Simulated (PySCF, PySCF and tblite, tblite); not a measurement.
# C₅H₁₁N: a path driven as pyramidal inversion, and NMR exchange

Aim: the barrier and rate of pyramidal inversion in C₅H₁₁N (`CN1CCCC1`), and what it does to NMR lines.

Computed with tblite 0.8.0 (tight binding) and PySCF 2.14.0 (DFT, with response routines of our own); each step states its level. Atoms count from 0 throughout.

## 1. The molecule as given

17 atoms, charge 0, multiplicity 1; geometry from: force field or distance geometry start.

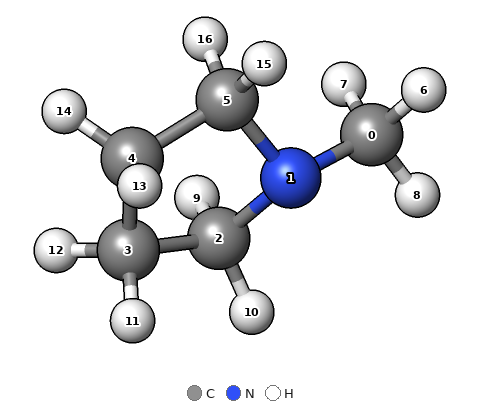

The starting geometry (carbon grey, nitrogen blue, hydrogen white), atoms numbered.

## 2. GFN2-xTB relaxation, start minimum

The job: settings as JSON, then the geometry in Å.

```
{"job": {"xc": "GFN2-xTB", "basis": "xTB", "kind": "relax"}, "charge": 0, "multiplicity": 1}
C     -1.984900     0.344600    -0.557200
N     -0.543900     0.301000    -0.566700
C     -0.018900    -1.073900    -0.453000
C      1.432200    -0.854200    -0.095000
C      1.479900     0.500300     0.603000
C      0.040100     1.004200     0.578900
H     -2.337800     1.387200    -0.639500
H     -2.422000    -0.085500     0.353800
H     -2.389100    -0.192900    -1.421700
H     -0.537900    -1.637100     0.341300
H     -0.134300    -1.622100    -1.398600
H      2.060300    -0.853400    -0.981200
H      1.793000    -1.655700     0.581100
H      2.139700     1.175400     0.027900
H      1.868600     0.440300     1.617800
H     -0.003000     2.092800     0.471800
H     -0.448900     0.741000     1.527300
```

On the command line:

```sh
$ OMP_NUM_THREADS=1 python ens_run.py task.json out
```

One launch serves the whole session.

The log of the run:

```text
step      E/eV     max force
  0    -523.51735    1.232
  1    -523.55429    0.302
  2    -523.56109    0.274
  3    -523.57114    0.177
  4    -523.57492    0.174
  5    -523.57853    0.112
  6    -523.57994    0.076
  7    -523.58072    0.058
  8    -523.58107    0.059
  9    -523.58129    0.038
 10    -523.58144    0.033
 11    -523.58161    0.031
 12    -523.58177    0.031
 13    -523.58192    0.031
 14    -523.58202    0.023
 15    -523.58209    0.026
 16    -523.58216    0.027
 17    -523.58223    0.026
 18    -523.58230    0.021
 19    -523.58236    0.019
 20    -523.58241    0.017
 21    -523.58245    0.020
 22    -523.58248    0.014
 23    -523.58250    0.010
 24    -523.58252    0.010
 25    -523.58253    0.009
 26    -523.58254    0.011
 27    -523.58257    0.015
 28    -523.58260    0.017
 29    -523.58265    0.020
 30    -523.58270    0.022
 31    -523.58275    0.017
 32    -523.58279    0.018
 33    -523.58283    0.013
 34    -523.58285    0.009
 35    -523.58286    0.008
 36    -523.58287    0.006
 37    -523.58288    0.007
 38    -523.58288    0.005
 39    -523.58288    0.003
 40    -523.58289    0.003
 41    -523.58289    0.002
```

Gain 0.066 eV; displacement 0.04 Å root mean square.

## 3. Relaxed scan, inversion

The job: settings as JSON, then the geometry in Å.

```
{"job": {"xc": "GFN2-xTB", "basis": "xTB", "coordinate": [["t", [5, 0, 2, 1], 0.3333333333333333], ["t", [0, 2, 5, 1], 0.3333333333333333], ["t", [2, 5, 0, 1], 0.3333333333333333]], "kind": "drive"}, "charge": 0, "multiplicity": 1}
C     -1.989335     0.353449    -0.567063
N     -0.551575     0.282588    -0.526200
C     -0.028332    -1.067208    -0.433344
C      1.449832    -0.867256    -0.088902
C      1.498453     0.510925     0.597309
C      0.043787     0.987593     0.593090
H     -2.292209     1.396427    -0.651410
H     -2.463493    -0.078597     0.331206
H     -2.347912    -0.186704    -1.442482
H     -0.534595    -1.641752     0.364220
H     -0.176297    -1.590666    -1.379573
H      2.051502    -0.861843    -0.996127
H      1.817163    -1.662300     0.558074
H      2.122288     1.197743     0.027837
H      1.893562     0.452605     1.610231
H     -0.049261     2.065294     0.447521
H     -0.450574     0.721734     1.545702
```

The log of the run:

```text
point  coordinate     E/eV
  0    -26.100     -523.53999
  1    -18.200     -523.44164
  2     -9.600     -523.34033
  3     -0.600     -523.27187
  4      8.400     -523.25516
  5     17.100     -523.27997
  6     26.000     -523.54304
  7     32.800     -523.57974
```

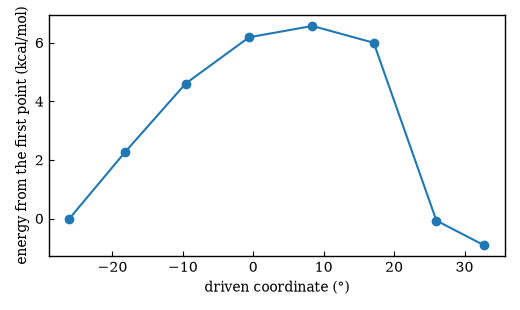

Energy along the scan.

## 4. Nudged elastic band, leg 1

The job, as its differences from that of step 3:

```diff
@@ -1,2 +1,2 @@
-{"job": {"xc": "GFN2-xTB", "basis": "xTB", "coordinate": [["t", [5, 0, 2, 1], 0.3333333333333333], ["t", [0, 2, 5, 1], 0.3333333333333333], ["t", [2, 5, 0, 1], 0.3333333333333333]], "kind": "drive"}, "charge": 0, "multiplicity": 1}
+{"job": {"xc": "GFN2-xTB", "basis": "xTB", "kind": "neb"}, "charge": 0, "multiplicity": 1}
 C     -1.989335     0.353449    -0.567063
```

The log of the run:

```text
image   E - E0 / eV
  0       0.0000
  1       0.2399
  2       0.2754
  3       0.1832
  4       0.1162
  5       0.0352
  6       0.0010
```

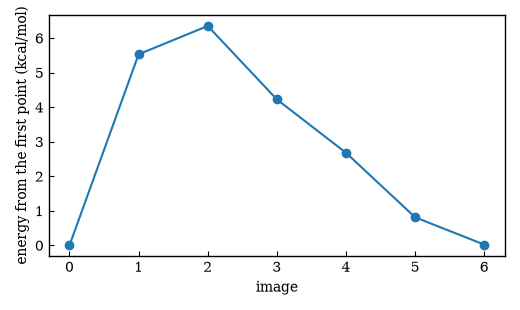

Energy along the band.

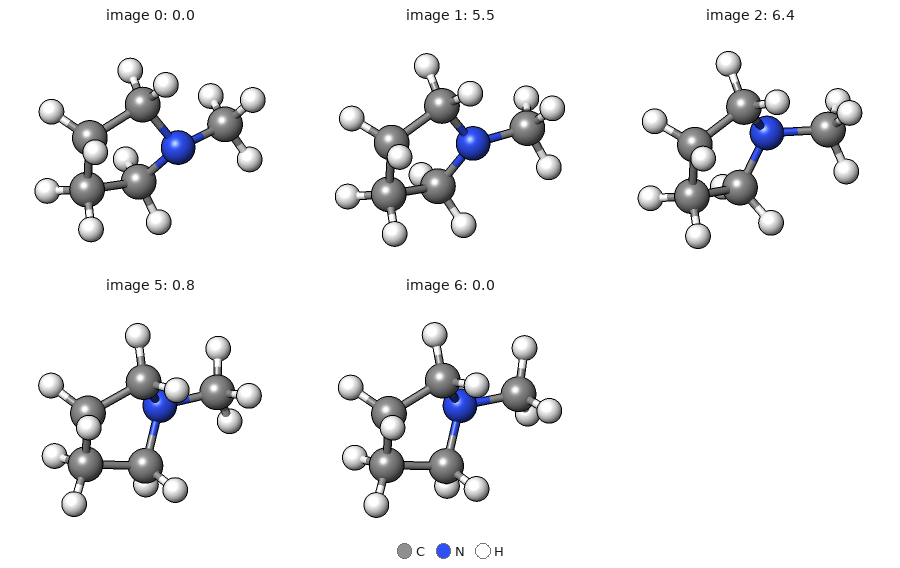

Images along the band, with energies in kcal/mol.

## 5. Saddle search, leg 1

The job: settings as JSON, then the geometry in Å.

```
{"job": {"xc": "GFN2-xTB", "basis": "xTB", "kind": "saddle"}, "charge": 0, "multiplicity": 1}
C     -2.006679     0.331564    -0.520910
N     -0.826464    -0.074268     0.202515
C     -0.047271    -1.156319    -0.364927
C      1.435310    -0.856672    -0.104040
C      1.482711     0.518464     0.575901
C      0.025695     0.980735     0.714043
H     -2.007658     1.408783    -0.713429
H     -2.905006     0.092974     0.057158
H     -2.081447    -0.182802    -1.483434
H     -0.344932    -2.096333     0.117545
H     -0.240420    -1.267872    -1.441795
H      1.992719    -0.846818    -1.040375
H      1.876014    -1.620232     0.534593
H      2.049017     1.230446    -0.022823
H      1.962076     0.451328     1.551502
H     -0.136155     1.924051     0.172117
H     -0.227510     1.162972     1.766359
```

The log of the run:

```text
step      E/eV     max force
  0    -523.30750   0.0629
  1    -523.30138   0.0442
  2    -523.30166   0.1966
  3    -523.30289   0.0411
  4    -523.30726   0.0891
  5    -523.30360   0.0218
  6    -523.30549   0.0258
  7    -523.30889   0.0426
  8    -523.31154   0.0348
  9    -523.31657   0.0496
 10    -523.32330   0.0614
 11    -523.32635   0.0491
 12    -523.33328   0.0993
 13    -523.33004   0.0484
 14    -523.33729   0.0574
 15    -523.34359   0.0612
 16    -523.34822   0.0570
 17    -523.35680   0.0820
 18    -523.36701   0.0740
 19    -523.38313   0.0976
 20    -523.39194   0.0808
 21    -523.40781   0.1397
 22    -523.38775   0.0699
 23    -523.39005   0.0763
 24    -523.39212   0.1111
 25    -523.39205   0.1665
 26    -523.39715   0.0942
 27    -523.40968   0.1190
 28    -523.42524   0.1224
 29    -523.42927   0.1550
 30    -523.42644   0.1516
 31    -523.43689   0.1385
 32    -523.44643   0.1882
 33    -523.46224   0.1536
 34    -523.47893   0.2875
 35    -523.46539   0.0784
 36    -523.47369   0.0513
 37    -523.48993   0.0822
 38    -523.50397   0.1230
 39    -523.51666   0.1016
 40    -523.52517   0.1824
 41    -523.52204   0.0528
 42    -523.52751   0.0582
 43    -523.53087   0.0832
 44    -523.53217   0.0717
 45    -523.53238   0.1041
 46    -523.53242   0.0272
 47    -523.53206   0.0983
 48    -523.53244   0.0102
 49    -523.53244   0.0010
lowest wavenumbers (cm-1): -63.3 197.9 223.0 372.8 414.9 579.1
```

Point group C1; 1 imaginary mode, 63i cm⁻¹, carried by C0, C2, C3, H10. It was not shown to link both ends.

The saddle lies 5.2 kcal/mol below the top of the band, so the search moved to another arrangement of the atoms than the band's.

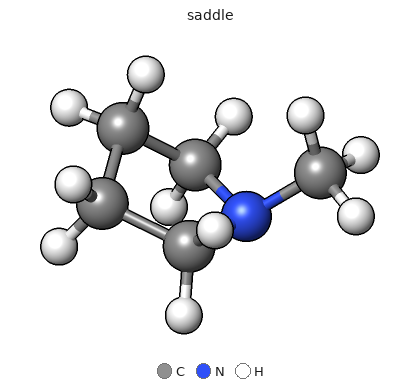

The saddle point.

## 6. Saddle search, leg 1

The job: settings as JSON, then the geometry in Å.

```
{"job": {"xc": "GFN2-xTB", "basis": "xTB", "kind": "saddle"}, "charge": 0, "multiplicity": 1}
C     -2.028444     0.349581    -0.560191
N     -0.754702     0.027159    -0.002963
C     -0.037559    -1.156255    -0.374566
C      1.445230    -0.860399    -0.097281
C      1.492228     0.516644     0.586215
C      0.034884     0.991048     0.704523
H     -2.103426     1.425960    -0.740363
H     -2.858705     0.061163     0.101654
H     -2.166399    -0.169260    -1.512720
H     -0.370909    -2.026128     0.215511
H     -0.210466    -1.397082    -1.434037
H      2.012606    -0.846340    -1.027386
H      1.877458    -1.628299     0.543385
H      2.076083     1.219686    -0.007250
H      1.955993     0.447811     1.569461
H     -0.099989     1.993185     0.271607
H     -0.263884     1.051526     1.764399
```

The log of the run:

```text
step      E/eV     max force
  0    -523.25516   0.0736
  1    -523.25796   0.0387
  2    -523.26126   0.1009
  3    -523.25924   0.0238
  4    -523.26112   0.0521
  5    -523.26030   0.0116
  6    -523.26182   0.0156
  7    -523.26379   0.0259
  8    -523.26571   0.0281
  9    -523.26803   0.0355
 10    -523.27036   0.0307
 11    -523.27404   0.0316
 12    -523.27769   0.0444
 13    -523.28106   0.0658
 14    -523.28465   0.0556
 15    -523.28981   0.0770
 16    -523.29601   0.0408
 17    -523.30412   0.0995
 18    -523.29917   0.0274
 19    -523.30326   0.0427
 20    -523.30789   0.0462
 21    -523.31296   0.0298
 22    -523.31775   0.0477
 23    -523.32276   0.1039
 24    -523.32039   0.0242
 25    -523.32475   0.0326
 26    -523.32912   0.0244
 27    -523.33231   0.0606
 28    -523.33153   0.0202
 29    -523.33462   0.0216
 30    -523.33686   0.0259
 31    -523.33919   0.0177
 32    -523.34218   0.0289
 33    -523.34495   0.0222
 34    -523.34880   0.0435
 35    -523.35178   0.0491
 36    -523.35332   0.0236
 37    -523.35463   0.0571
 38    -523.35402   0.0163
 39    -523.35470   0.0319
 40    -523.35512   0.0144
 41    -523.35525   0.0571
 42    -523.35526   0.0114
 43    -523.35535   0.0283
 44    -523.35532   0.0059
 45    -523.35537   0.0081
 46    -523.35542   0.0062
 47    -523.35545   0.0182
 48    -523.35547   0.0033
lowest wavenumbers (cm-1): -293.2 54.6 96.4 222.4 325.0 558.2
```

Point group C1; 1 imaginary mode, 293i cm⁻¹, carried by N1. It was not shown to link both ends.

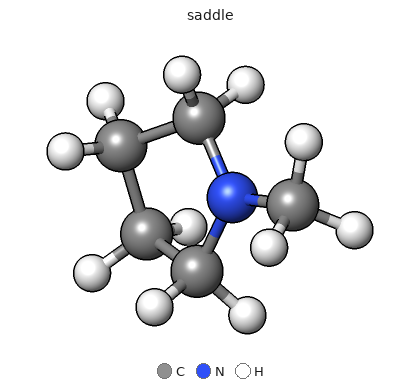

The saddle point.

## 7. Shieldings, start: PBE0/pcSseg-1

The job: settings as JSON, then the geometry in Å.

```
{"job": {"kind": "nmr", "xc": "PBE0", "basis": "pcSseg-1", "pop": false}, "charge": 0, "multiplicity": 1}
C     -1.989335     0.353449    -0.567063
N     -0.551575     0.282588    -0.526200
C     -0.028332    -1.067208    -0.433344
C      1.449832    -0.867256    -0.088902
C      1.498453     0.510925     0.597309
C      0.043787     0.987593     0.593090
H     -2.292209     1.396427    -0.651410
H     -2.463493    -0.078597     0.331206
H     -2.347912    -0.186704    -1.442482
H     -0.534595    -1.641752     0.364220
H     -0.176297    -1.590666    -1.379573
H      2.051502    -0.861843    -0.996127
H      1.817163    -1.662300     0.558074
H      2.122288     1.197743     0.027837
H      1.893562     0.452605     1.610231
H     -0.049261     2.065294     0.447521
H     -0.450574     0.721734     1.545702
```

The log of the run:

```text
coarse grid: 13312 points
cycle   1  E = -251.4853780242  dE =  6.546e-01  |g| = 3.488e-01  |ddm| = 3.515e+00
cycle   2  E = -251.4781826866  dE =  7.195e-03  |g| = 4.032e-01  |ddm| = 8.067e-01
cycle   3  E = -251.5195134961  dE = -4.133e-02  |g| = 5.661e-02  |ddm| = 4.537e-01
cycle   4  E = -251.5200264374  dE = -5.129e-04  |g| = 2.402e-02  |ddm| = 5.432e-02
cycle   5  E = -251.5201380349  dE = -1.116e-04  |g| = 5.553e-03  |ddm| = 2.008e-02
cycle   6  E = -251.5201438580  dE = -5.823e-06  |g| = 1.445e-03  |ddm| = 5.728e-03
final grid: 126128 points
cycle   7  E = -251.5558195335  dE = -3.649e-05  |g| = 9.194e-03  |ddm| = 2.763e-02
cycle   8  E = -251.5558091846  dE =  1.035e-05  |g| = 1.131e-02  |ddm| = 1.836e-02
cycle   9  E = -251.5558414549  dE = -3.227e-05  |g| = 7.659e-04  |ddm| = 1.026e-02
cycle  10  E = -251.5558415674  dE = -1.126e-07  |g| = 2.389e-04  |ddm| = 7.162e-04
cycle  11  E = -251.5558415782  dE = -1.078e-08  |g| = 5.506e-05  |ddm| = 1.933e-04
cycle  12  E = -251.5558415788  dE = -5.288e-10  |g| = 2.369e-05  |ddm| = 6.987e-05
converged SCF energy = -251.5558415788

GIAO shielding tensors (ppm)
atom      isotropic    diamagn.    paramagn.     s11        s22        s33       span
  0 C      143.646     245.311    -101.665    110.161    134.487    186.291     76.131
  1 N      205.840     324.121    -118.281    147.620    226.880    243.019     95.399
  2 C      127.436     247.780    -120.343     95.815    115.952    170.541     74.726
  3 C      160.159     248.219     -88.060    130.611    173.028    176.838     46.227
  4 C      160.139     248.209     -88.071    130.636    172.965    176.815     46.179
  5 C      127.401     247.790    -120.390     95.803    115.918    170.481     74.677
  6 H       29.066      29.364      -0.298     24.416     26.377     36.404     11.988
  7 H       30.071      29.659       0.413     26.639     27.404     36.172      9.533
  8 H       29.065      29.362      -0.296     24.416     26.375     36.404     11.988
  9 H       29.982      31.557      -1.575     25.375     29.376     35.195      9.820
 10 H       28.777      30.995      -2.218     24.530     26.762     35.039     10.509
 11 H       29.749      30.148      -0.399     24.614     27.595     37.039     12.426
 12 H       30.073      29.943       0.130     25.529     27.568     37.122     11.593
 13 H       29.749      30.148      -0.399     24.614     27.594     37.039     12.425
 14 H       30.074      29.940       0.134     25.533     27.564     37.124     11.591
 15 H       28.778      30.997      -2.219     24.532     26.763     35.040     10.507
 16 H       29.982      31.559      -1.577     25.379     29.374     35.194      9.816
```

It took 13 s on 1 thread of Arm Neoverse V2, shared host; peak memory 0.74 GiB.

In short: HOMO -6.10 eV, LUMO 1.41 eV; dipole 0.53 D.

[end of part 1 of 2]
